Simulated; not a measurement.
BNH6O2: geometry relaxation

System: BNH6O2.
Method: RKS B3LYP-D4/def2-SVP.

The input holds or restrains some coordinates. It belongs to a series of runs on one base structure; here: pulled along the bonds that form and break, towards end B. Figures and captions count atoms from 1; the log counts them from 0 in places.

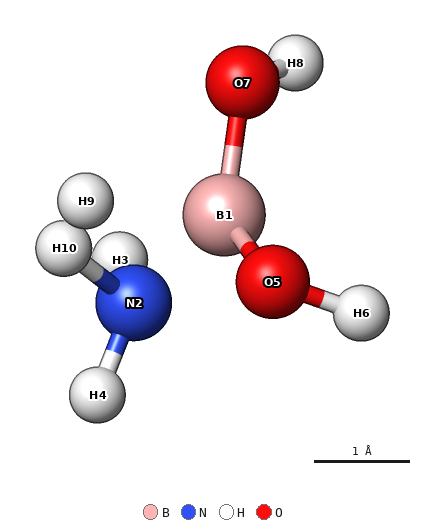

The starting structure (ball-and-stick view, seen at a tilt; atoms are numbered from 1 in the order of the input).

## The input
```yaml
crystal:
  periodic: [false, false, false]
  atoms:
    - { symbol: B, position_ang: [0.0, 0.0, 0.0] }
    - { symbol: "N", position_ang: [0.0, 0.0, 1.9] }
    - { symbol: H, position_ang: [-0.877, -0.2713, 2.43] }
    - { symbol: H, position_ang: [0.877, 0.2713, 2.43] }
    - { symbol: O, position_ang: [1.2211, 0.0, -0.705] }
    - { symbol: H, position_ang: [1.5209, -0.9519, -0.8599] }
    - { symbol: O, position_ang: [-1.2211, 0.0, -0.705] }
    - { symbol: H, position_ang: [-1.7308, -0.8467, -0.4965] }
    - { symbol: H, position_ang: [-0.1864, 1.4017, 0.4698] }
    - { symbol: H, position_ang: [-0.1534, 1.1538, 1.3606] }
basis:
  gaussian: { orbitals: def2-SVP }
hamiltonian:
  xc: b3lyp
  dispersion: d4
relax:
  f_tol: 0.15
  max_steps: 25
  restrain:
    - { distance: [0, 8], at: 1.19, k: 30.0 }
    - { distance: [9, 1], at: 1.06, k: 30.0 }
    - { distance: [0, 1], at: 2.75, k: 30.0 }
    - { distance: [9, 8], at: 1.86, k: 30.0 }
```

Launch command:
```bash
dft run input.yaml --threads 2 --pin off --max-ram 3072MiB --backend cpu --events-out ev --progress --plain --runs-dir out
```

## Output
```
The last accepted step is kept in [file] (removed where the run ends without a failure and the disk answers)
Engine: dft, aarch64-unknown-linux-gnu
Functional definition: B3LYP
  parameter a0 = 0.2
  parameter ax = 0.72
  parameter ac = 0.81
  exchange = (1 - a0 - ax)*slater_x + ax*b88_x + a0*exact_x
  correlation = (1 - ac)*vwn_rpa_c + ac*lyp_c
941 factors; integrals over basis functions are off by at most 3.4e-4 eV
mean field evaluation 1: about -6341.8835 eV, gradient 7.6e1 eV
mean field evaluation 2: about -6325.5193 eV, gradient 1.2e2 eV
mean field evaluation 4: about -6352.5597 eV, gradient 3.1e0 eV
mean field evaluation 8: about -6352.6222 eV, gradient 5.9e-2 eV
mean field evaluation 16: about -6352.6222 eV, gradient 8.2e-6 eV
mean field -6352.62216237 eV, -233.4545585051 hartree, gradient 8.2e-6 eV, S^2 0.000000; 0 other end points of the search recorded, 0 dependent functions left out
the calculation of the forces begins
reference -6352.62239831 eV, -233.4545671758 hartree; 17, 17 occupied and 69, 69 virtual orbitals, 941 factors
relax step   1: F+E_penalty+E_count = -6352.83301934 eV  Δ(F+E_penalty+E_count) = +0.000e0 eV  max|allowed force component| = 4.252e0 eV/Å  E_restraint = 26.03954229 eV  max|allowed force component, restraints' pulls added| = 3.216e1 eV/Å  Δτ_max = 0.0000 Å  (26 SCF iters, accepted)
  distance B 0 - H 8 = 1.4900 Å
  distance H 9 - N 1 = 1.2829 Å
  distance B 0 - N 1 = 1.9000 Å
  distance H 9 - H 8 = 0.9252 Å
these checks for a lower state are left out or cut short: starts, cluster_reference, orbital_swaps, neighbouring_geometries, increment
941 factors; integrals over basis functions are off by at most 1.1e-3 eV
mean field -6353.54239885 eV, -233.4883765721 hartree, gradient 2.6e-5 eV, S^2 0.000000; 0 other end points of the search recorded, 0 dependent functions left out
[... from here on the field's lines of each further geometry are left out, up to the last ...]
relax step   2: F+E_penalty+E_count = -6353.74855095 eV  Δ(F+E_penalty+E_count) = -9.155e-1 eV  max|allowed force component| = 5.373e0 eV/Å  E_restraint = 11.18443940 eV  max|allowed force component, restraints' pulls added| = 1.927e1 eV/Å  Δτ_max = 0.1949 Å  (34 SCF iters, accepted)
relax step   3: F+E_penalty+E_count = -6354.78167945 eV  Δ(F+E_penalty+E_count) = -1.033e0 eV  max|allowed force component| = 3.767e0 eV/Å  E_restraint = 2.95802878 eV  max|allowed force component, restraints' pulls added| = 9.926e0 eV/Å  Δτ_max = 0.1949 Å  (33 SCF iters, accepted)
relax step   4: F+E_penalty+E_count = -6355.29008306 eV  Δ(F+E_penalty+E_count) = -5.084e-1 eV  max|allowed force component| = 2.325e0 eV/Å  E_restraint = 0.27854487 eV  max|allowed force component, restraints' pulls added| = 3.262e0 eV/Å  Δτ_max = 0.1948 Å  (28 SCF iters, accepted)
relax step   5: F+E_penalty+E_count = -6355.71737232 eV  Δ(F+E_penalty+E_count) = -4.273e-1 eV  max|allowed force component| = 3.266e0 eV/Å  E_restraint = 0.02598862 eV  max|allowed force component, restraints' pulls added| = 3.364e0 eV/Å  Δτ_max = 0.1973 Å  (28 SCF iters, accepted)
relax step   6: F+E_penalty+E_count = -6355.29489811 eV  Δ(F+E_penalty+E_count) = +4.225e-1 eV  max|allowed force component| = 6.926e0 eV/Å  E_restraint = 0.09214367 eV  max|allowed force component, restraints' pulls added| = 7.000e0 eV/Å  Δτ_max = 0.1937 Å  (29 SCF iters, rejected (line search))
relax step   7: F+E_penalty+E_count = -6355.97695067 eV  Δ(F+E_penalty+E_count) = -2.596e-1 eV  max|allowed force component| = 1.455e0 eV/Å  E_restraint = 0.01150939 eV  max|allowed force component, restraints' pulls added| = 1.028e0 eV/Å  Δτ_max = 0.0942 Å  (29 SCF iters, accepted)
relax step   8: F+E_penalty+E_count = -6356.12705122 eV  Δ(F+E_penalty+E_count) = -1.501e-1 eV  max|allowed force component| = 7.638e-1 eV/Å  E_restraint = 0.01645655 eV  max|allowed force component, restraints' pulls added| = 6.010e-1 eV/Å  Δτ_max = 0.0973 Å  (29 SCF iters, accepted)
relax step   9: F+E_penalty+E_count = -6356.21767925 eV  Δ(F+E_penalty+E_count) = -9.063e-2 eV  max|allowed force component| = 9.735e-1 eV/Å  E_restraint = 0.01307289 eV  max|allowed force component, restraints' pulls added| = 9.735e-1 eV/Å  Δτ_max = 0.1460 Å  (27 SCF iters, accepted)
the calculation of the forces begins
reference -6356.07756105 eV, -233.5815420644 hartree; 17, 17 occupied and 69, 69 virtual orbitals, 941 factors
relax step  10: F+E_penalty+E_count = -6356.26219510 eV  Δ(F+E_penalty+E_count) = -4.452e-2 eV  max|allowed force component| = 5.316e-1 eV/Å  E_restraint = 0.00905981 eV  max|allowed force component, restraints' pulls added| = 1.200e-1 eV/Å  Δτ_max = 0.1998 Å  (28 SCF iters, accepted)
  distance B 0 - H 8 = 1.1971 Å
  distance H 9 - N 1 = 1.0371 Å
  distance B 0 - N 1 = 2.7513 Å
  distance H 9 - H 8 = 1.8651 Å
941 factors; integrals over basis functions are off by at most 8.4e-4 eV
mean field evaluation 96: about -6356.0773 eV, gradient 7.9e-5 eV
```

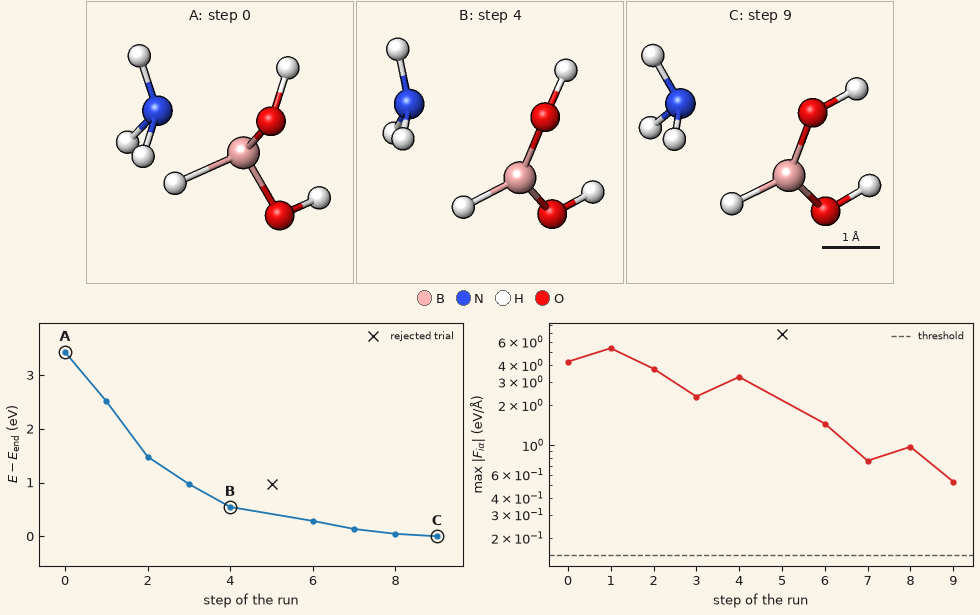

Frames of the restrained relaxation (ball-and-stick view, seen at a tilt) above the curves, on which the letters mark them (the first geometry is step 0 here and step 1 in the log).

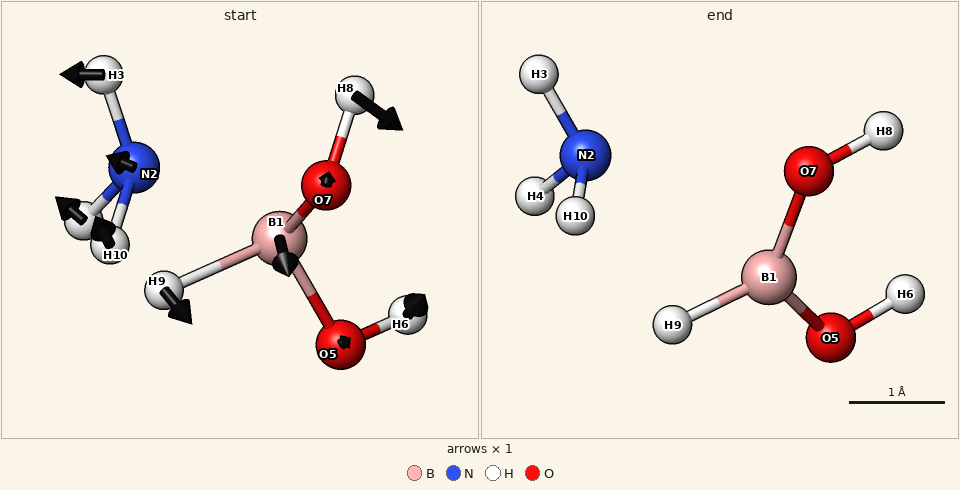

Before (left) and after (right) the restrained relaxation, at one scale (ball-and-stick view, seen at a tilt). The black arrows give the displacements, at true length. The largest move after the best rigid fit is that of H8, 0.68 Å. Largest moves by element: H 0.68 Å, B 0.64 Å, N 0.36 Å, O 0.16 Å. Among the contacts that change: B1–H9 1.490 → 1.197 Å, N2–H10 1.283 → 1.037 Å, B1–O5 1.410 → 1.362 Å, O7–H8 1.010 → 0.964 Å. Among the angles that change: O7–B1–H9 92.8° → 116.6°, H3–N2–H4 120.0° → 107.0°, O5–B1–H9 105.4° → 117.0°. The energy falls by 3.429 eV in 9 geometry steps. The largest force component goes from 4.3 to 0.53 eV/Å. The line search rejected the trial step at point 5 (counted from 0) and went back. (Atoms are counted from 1 in the order of the input.)

```
mean field -6356.07732407 eV, -233.5815333556 hartree, gradient 9.0e-6 eV, S^2 0.000000; 1 other end points of the search recorded, 0 dependent functions left out
the calculation of the forces begins
reference -6356.07756105 eV, -233.5815420644 hartree; 17, 17 occupied and 69, 69 virtual orbitals, 941 factors
Total energy: -6356.26243208 eV, -233.5883359495 hartree
Atom 0 at    -0.060314     0.442371    -0.455538 Å, force     0.028790    -0.298363    -0.026874 eV/Å
Atom 1 at    -0.000639     0.022989     2.262977 Å, force    -0.129877     0.518631    -0.430443 eV/Å
Atom 2 at    -0.811198    -0.063022     2.874962 Å, force    -0.050939    -0.045177     0.116613 eV/Å
Atom 3 at     0.806803     0.198169     2.860304 Å, force     0.053415    -0.006048     0.088124 eV/Å
Atom 4 at     1.148238    -0.098369    -0.775646 Å, force    -0.061142     0.035099    -0.049204 eV/Å
Atom 5 at     1.119160    -1.016451    -1.073997 Å, force     0.000008     0.009056     0.011026 eV/Å
Atom 6 at    -1.279809    -0.134611    -0.647605 Å, force     0.013203     0.104987    -0.020864 eV/Å
Atom 7 at    -1.263493    -1.050770    -0.947558 Å, force     0.027014    -0.061095    -0.019823 eV/Å
Atom 8 at    -0.056725     1.553389    -0.009693 Å, force     0.000675     0.274553    -0.177049 eV/Å
Atom 9 at    -0.151723     0.903206     1.735796 Å, force     0.118854    -0.531642     0.508493 eV/Å
Dipole moment:    -0.039693    -0.364007     0.098678 e Å
```

## Trajectory as extended XYZ (Å, eV, eV/Å), 10 frames, from step=1 to step=10
```
10
Properties=species:S:1:pos:R:3:forces:R:3 step=1 energy=-6352.83302
B     0.0000    0.0000    0.0000    0.0344   4.2519   0.2102
N     0.0000    0.0000    1.9000   -0.3702  -0.3891   0.1916
H    -0.8770   -0.2713    2.4300    1.7242   0.1091  -0.2864
H     0.8770    0.2713    2.4300   -1.3037  -1.2280  -0.4574
O     1.2211    0.0000   -0.7050   -0.2603  -2.6680   1.2101
H     1.5209   -0.9519   -0.8599   -0.3913   1.6834   0.1202
O    -1.2211    0.0000   -0.7050   -0.5024  -3.3583   1.6171
H    -1.7308   -0.8467   -0.4965    0.6316   1.4372  -0.5969
H    -0.1864    1.4017    0.4698    0.5851   1.5702  -2.3255
H    -0.1534    1.1538    1.3606   -0.1473  -1.4084   0.3170
10
Properties=species:S:1:pos:R:3:forces:R:3 step=2 energy=-6353.74855
B    -0.0064    0.0938   -0.1169   -0.0085   5.3735  -0.0397
N    -0.0059    0.0145    2.0275   -0.2646   2.8781  -3.3886
H    -0.8768   -0.2767    2.4537    0.4253  -0.0576   1.1003
H     0.8813    0.2620    2.4517   -0.0576  -1.0408   1.1491
O     1.2351   -0.0108   -0.7137    0.1022  -2.2039   0.8301
H     1.5165   -0.9476   -0.8577   -0.2232   0.8583  -0.1299
O    -1.2417   -0.0182   -0.7196   -1.0150  -2.9447   0.7601
H    -1.7269   -0.8460   -0.4954    0.3181   0.5204  -0.5731
H    -0.1775    1.4087    0.2752    0.9926  -0.4157  -0.7662
H    -0.1474    1.0772    1.5192   -0.2692  -2.9676   1.0579
10
Properties=species:S:1:pos:R:3:forces:R:3 step=3 energy=-6354.78168
B    -0.0132    0.2172   -0.2677   -0.0953   3.7673   0.0638
N    -0.0113    0.0566    2.1241   -0.2731   2.1651  -3.4693
H    -0.8792   -0.2767    2.4792   -0.0463  -0.3896   1.5048
H     0.8922    0.2507    2.4812    0.8135  -1.0676   1.8302
O     1.2500   -0.0301   -0.7162    0.0727  -1.1114   0.4789
H     1.5119   -0.9495   -0.8602   -0.1680  -0.0424  -0.2539
O    -1.2669   -0.0466   -0.7321   -0.6501  -1.6186   0.0349
H    -1.7238   -0.8555   -0.4975    0.0302  -0.5413  -0.2822
H    -0.1557    1.3919    0.1326    0.9322   0.0111  -0.3193
H    -0.1538    0.9989    1.6805   -0.6157  -1.1725   0.4121
10
Properties=species:S:1:pos:R:3:forces:R:3 step=4 energy=-6355.29008
B    -0.0213    0.3356   -0.4222   -0.1664   0.6689   0.2380
N    -0.0169    0.0794    2.1993    0.2577   1.4746  -2.3254
H    -0.8827   -0.2980    2.5330    0.3280  -0.4101   1.2788
H     0.9223    0.2121    2.5431   -0.1913  -1.0965   1.2708
O     1.2598   -0.0510   -0.7150   -0.5399   0.0019   0.2565
H     1.4950   -0.9666   -0.8683   -0.2833  -0.4149  -0.2441
O    -1.2897   -0.0810   -0.7534    0.3876  -0.1375  -0.1615
H    -1.7120   -0.8921   -0.4978    0.1586  -0.8437  -0.0687
H    -0.1167    1.4289    0.0296    0.5365   0.9249  -0.2128
H    -0.1876    0.9897    1.7757   -0.4874  -0.1675  -0.0316
10
Properties=species:S:1:pos:R:3:forces:R:3 step=5 energy=-6355.71737
B    -0.0229    0.4405   -0.4727   -0.2264  -0.4907   0.0826
N    -0.0231    0.0726    2.2539   -3.0630   1.6042  -3.2658
H    -0.8607   -0.2899    2.7101    0.8719   0.1977   0.4872
H     0.8739    0.1398    2.6037    1.9724  -0.2691   1.7385
O     1.2263   -0.0628   -0.7203   -0.2284   0.0164   0.1341
H     1.3700   -0.9990   -0.9187   -0.4350   0.1640  -0.0341
O    -1.2703   -0.0948   -0.7333    0.1208  -0.0634   0.3226
H    -1.5736   -0.9996   -0.5481    0.7424   0.3584  -0.2605
H    -0.0397    1.5837   -0.0655    0.0889   0.0507  -0.4015
H    -0.2295    0.9664    1.7150    0.1564  -1.5682   1.1970
10
Properties=species:S:1:pos:R:3:forces:R:3 step=6 energy=-6355.29490 accepted=F
B    -0.0334    0.4967   -0.5006   -0.0595  -0.7580   0.1210
N    -0.1203    0.0522    2.2447    6.9264   1.5284  -1.8830
H    -0.8505   -0.1930    2.8054   -2.3498  -0.5896   2.4792
H     0.9889    0.0831    2.7388   -4.8410   0.0343  -1.6888
O     1.1812   -0.0635   -0.7321    0.4170  -0.3766  -0.0930
H     1.2392   -1.0101   -0.9622   -0.3371   0.5736   0.1101
O    -1.2496   -0.0895   -0.7071   -0.6482  -1.0557   0.2662
H    -1.4108   -1.0706   -0.6255    0.7557   1.5907  -0.2668
H    -0.0098    1.6401   -0.1002   -0.1055   0.0232  -0.3577
H    -0.2848    0.9116    1.6629    0.2421  -0.9703   1.3128
10
Properties=species:S:1:pos:R:3:forces:R:3 step=7 energy=-6355.97695
B    -0.0302    0.4558   -0.4882   -0.0773  -0.5972   0.2343
N    -0.0493    0.0585    2.2228    0.5907   0.9485  -1.4548
H    -0.8504   -0.2366    2.7692    0.3634   0.1874   0.5018
H     0.8905    0.1265    2.6449   -1.0279  -0.2225   0.2554
O     1.2064   -0.0615   -0.7224    0.0955  -0.0936   0.0106
H     1.3108   -0.9992   -0.9337   -0.3334   0.1266  -0.0449
O    -1.2626   -0.0862   -0.7270   -0.2968  -0.2204   0.1779
H    -1.4921   -1.0198   -0.5910    0.6001   0.3391  -0.2556
H    -0.0399    1.5708   -0.0573    0.0620   0.4962  -0.3297
H    -0.2330    0.9486    1.7067    0.0236  -0.9642   0.9051
10
Properties=species:S:1:pos:R:3:forces:R:3 step=8 energy=-6356.12705
B    -0.0370    0.4681   -0.4978    0.0284  -0.4720   0.3128
N    -0.0462    0.0417    2.2044    0.2366   0.2946  -0.6366
H    -0.8235   -0.1891    2.8239    0.2599   0.2718   0.1001
H     0.8516    0.1232    2.6978   -0.5602  -0.0040   0.0227
O     1.1894   -0.0650   -0.7333    0.1812  -0.1650  -0.0715
H     1.2531   -1.0039   -0.9586   -0.2407   0.1512  -0.0247
O    -1.2635   -0.0821   -0.7117   -0.4331  -0.5310   0.1270
H    -1.4150   -1.0441   -0.6451    0.4866   0.6010  -0.2406
H    -0.0349    1.5787   -0.0540    0.0185   0.4748  -0.3530
H    -0.2236    0.9293    1.6982    0.0229  -0.6213   0.7638
10
Properties=species:S:1:pos:R:3:forces:R:3 step=9 energy=-6356.21768
B    -0.0431    0.4640   -0.4807    0.0339  -0.2140   0.0237
N    -0.0485    0.0119    2.2211   -0.1696   0.3031  -0.1681
H    -0.8068   -0.0939    2.9063    0.1885   0.1590  -0.2349
H     0.8189    0.1303    2.7503   -0.0916   0.0636  -0.0613
O     1.1742   -0.0704   -0.7621    0.0800  -0.1521   0.0074
H     1.1940   -1.0038   -1.0139   -0.1167   0.0936  -0.0173
O    -1.2691   -0.0864   -0.6863   -0.2433  -0.9735   0.0319
H    -1.3252   -1.0661   -0.7581    0.2344   0.9325  -0.0800
H    -0.0381    1.5792   -0.0453    0.0199   0.3621  -0.2342
H    -0.2060    0.8923    1.6925    0.0645  -0.5745   0.7328
10
Properties=species:S:1:pos:R:3:forces:R:3 step=10 energy=-6356.26220
B    -0.0603    0.4424   -0.4555    0.0288  -0.2984  -0.0269
N    -0.0006    0.0230    2.2630   -0.1299   0.5186  -0.4304
H    -0.8112   -0.0630    2.8750   -0.0509  -0.0452   0.1166
H     0.8068    0.1982    2.8603    0.0534  -0.0060   0.0881
O     1.1482   -0.0984   -0.7756   -0.0611   0.0351  -0.0492
H     1.1192   -1.0165   -1.0740    0.0000   0.0091   0.0110
O    -1.2798   -0.1346   -0.6476    0.0132   0.1050  -0.0209
H    -1.2635   -1.0508   -0.9476    0.0270  -0.0611  -0.0198
H    -0.0567    1.5534   -0.0097    0.0007   0.2746  -0.1770
H    -0.1517    0.9032    1.7358    0.1189  -0.5316   0.5085
```

## Summary

```csv
quantity,value
outcome,converged under the restraints of the input
total energy,−6356.2624 eV
mean-field energy,−6356.0776 eV
"largest force (length of the vector) at the end, held atoms and coordinates included",0.745 eV/Å
hardware,"2 threads of Arm Neoverse V1, 24 GiB of memory available, shared host"
wall time,21 s (CPU time 39 s)
peak memory,0.16 GiB
```
